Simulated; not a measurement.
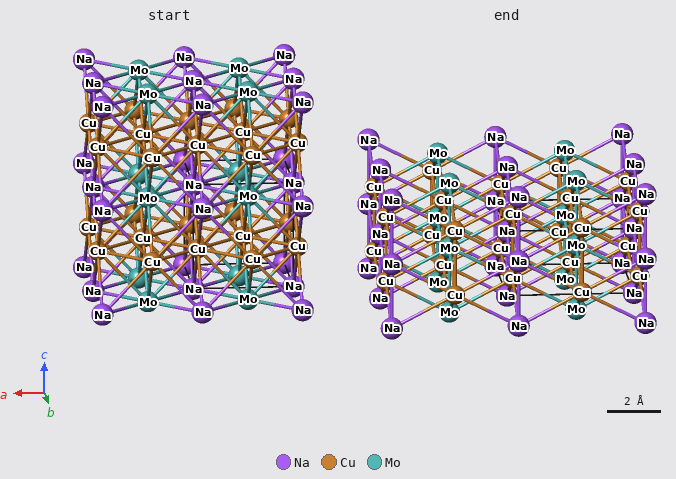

The structure of solid NaCu2Mo (a generated structure, set up in P4/mmm) before (left) and after (right) a relaxation, at one scale.

A ball-and-stick model of the cell of the calculation, repeated 2 × 2 × 2 with one cell outlined, seen from a free direction.

Computed with DFT PBE, scalar-relativistic, plane waves, PAW. (plane-wave cutoff 420 eV; k-point mesh 12 × 12 × 12; occupations gaussian; smearing width 0.1 eV; no spin polarisation; cell and atoms relaxed; force threshold 0.01 eV/Å; at most 80 steps)

**Describe what moved and what it gained.**

Over 14 accepted moves (17 points after the start) the energy falls by 2.232 eV per cell of the calculation. All forces vanish by symmetry, so only the cell relaxes. Pressure: −0.65 GPa at the start and 0.03 GPa at the end. The line search rejected the trial step at point 8 of the run, counted from 0. The SCF was repeated twice at an unchanged geometry on a basis and grid sized afresh for the cell, which shifted the energy by 0.276 eV per cell of the calculation at most. The atoms keep their places relative to the cell (all moves are under 0.005 Å). Cell: a = b 3.851 → 4.881 Å (+26.8 %), c 4.096 → 2.538 Å (−38.0 %). Volume −0.5 %. Among the contacts that change: Na–Na 4.096 → 2.538 Å, Cu–Cu 4.096 → 2.538 Å, Mo–Mo 4.096 → 2.538 Å, Cu–Cu 2.723 → 3.452 Å. The space group stays P4/mmm (No. 123).

The PBE cell relaxation behind this (4 atoms in its input) took 3.2 min of wall time on one thread of AMD EPYC 9R45 (Zen 5), with a peak memory of 0.66 GiB. The command was `dft run input.yaml --threads 1 --pin off --max-ram 2048MiB --backend cpu --events-out ev --progress --plain --runs-dir out`. The host was shared with other jobs. The program was a development build.
